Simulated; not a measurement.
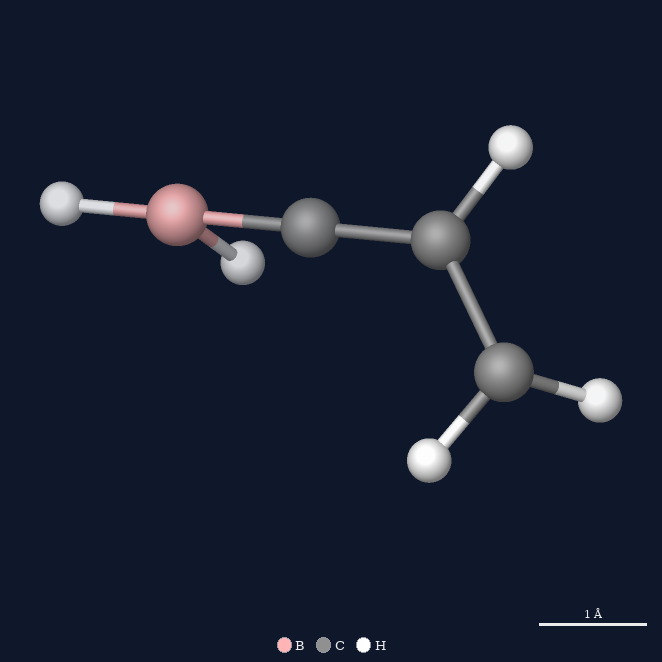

The picture shows the input geometry.

The calculation was set up as follows.

```yaml
crystal:
  periodic: [false, false, false]
  atoms:
    - {symbol: B, position_ang: [-0.668699, 1.784582, -1.437384]}
    - {symbol: C, position_ang: [-0.022234, 0.915548, -0.627786]}
    - {symbol: C, position_ang: [0.607923, 0.066158, 0.163336]}
    - {symbol: C, position_ang: [0.012216, -1.148355, 0.781749]}
    - {symbol: H, position_ang: [-1.227397, 2.539237, -2.139413]}
    - {symbol: H, position_ang: [1.660659, 0.240941, 0.405740]}
    - {symbol: H, position_ang: [0.574478, -2.038047, 0.476955]}
    - {symbol: H, position_ang: [-1.033759, -1.266777, 0.504018]}
    - {symbol: H, position_ang: [-0.359206, 0.914334, -2.122499]}
basis:
  gaussian: {orbitals: def2-SVP}
hamiltonian: {xc: pbe, dispersion: d4}
relax: {f_tol: 0.03, max_steps: 250}
```

It was started with:

```sh
dft run in.yaml --threads 2 --pin off --events-out ev --progress --plain --max-ram 4352MiB
```

Result (its end):

```
mean field -3857.74289361 eV, -141.7694364682 hartree, gradient 2.3e-5 eV, S^2 0.000000; 1 other end points of the search recorded, 0 dependent functions left out
the calculation of the forces begins
reference -3857.74292563 eV, -141.7694376449 hartree; 14, 14 occupied and 67, 67 virtual orbitals, 918 factors
Total energy: -3857.88887060 eV, -141.7748010235 hartree
Atom 0 at    -0.374101     2.052399    -1.534545 Å, force    -0.001388    -0.016406     0.010054 eV/Å
Atom 1 at    -0.427275     0.782897    -0.941198 Å, force     0.009514     0.002293    -0.020215 eV/Å
Atom 2 at     0.431076     0.020338    -0.049796 Å, force    -0.000064    -0.007810     0.003446 eV/Å
Atom 3 at     0.179633    -1.230761     0.405701 Å, force    -0.000703     0.008936    -0.006254 eV/Å
Atom 4 at    -0.411612     3.114863    -2.081410 Å, force     0.002315    -0.006919     0.007608 eV/Å
Atom 5 at     1.363183     0.516344     0.272391 Å, force    -0.007722     0.008038     0.003032 eV/Å
Atom 6 at     0.880831    -1.741033     1.082432 Å, force     0.006095     0.000611    -0.004479 eV/Å
Atom 7 at    -0.731364    -1.779563     0.115405 Å, force    -0.005077     0.006216     0.004320 eV/Å
Atom 8 at    -1.366391     0.272137    -1.264263 Å, force    -0.002970     0.005043     0.002487 eV/Å
Dipole moment:    -0.044474     0.167148    -0.110499 e Å
```

Cost: the calculation behind this (9 atoms in its input) took 7 s of wall time on 2 threads of AMD EPYC 9B45. The host was shared, and the program was a development build.
